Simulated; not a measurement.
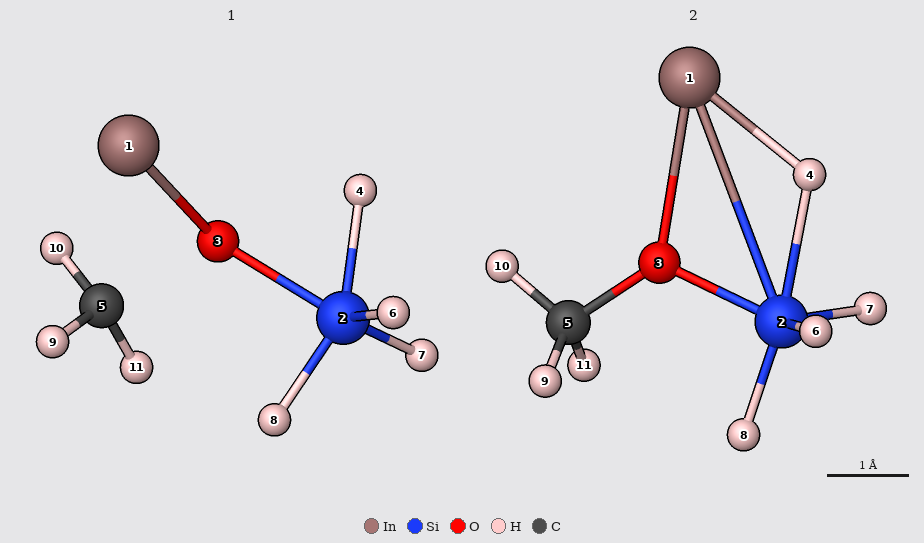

Two geometries of CH₇InOSi (started from a transition state, displaced along its imaginary mode), drawn at one scale. One is the start of a relaxation, the other its converged end. A ball-and-stick model, seen at a tilt.

Computed with RKS PBE0-D4/def2-TZVP. (force threshold 0.005 eV/Å; at most 200 steps)

**Which geometry has the lower energy?**

Structure 2 is the relaxed one. In1 moves most after the best rigid fit: 1.74 Å. Largest moves by element: In 1.74 Å, H 0.71 Å, O 0.38 Å, Si 0.30 Å, C 0.23 Å. Some distances before and after: In1–H4 3.207 → 1.941 Å, In1–C5 2.682 → 3.490 Å, Si2–C5 3.114 → 2.758 Å, In1–Si2 3.558 → 3.245 Å. New bonds form, among them: In1–H4 (3.21 → 1.94 Å). Among the angles between lasting bonds that change: In1–O3–Si2 125.1° → 104.1°, O3–Si2–H8 88.9° → 94.7°, O3–Si2–H7 123.5° → 118.5°. Among other motions, groups turn about Si2–O3 by about 80°. The energy falls by 200.6 kJ/mol in 23 accepted moves (25 points after the start). The largest force component goes from 3.6 to 0.0038 eV/Å. The line search rejected the trial steps at points 14, 17 of the run, counted from 0. Cost: 53 s on 8 threads of Arm Neoverse V1, with other jobs on the host.
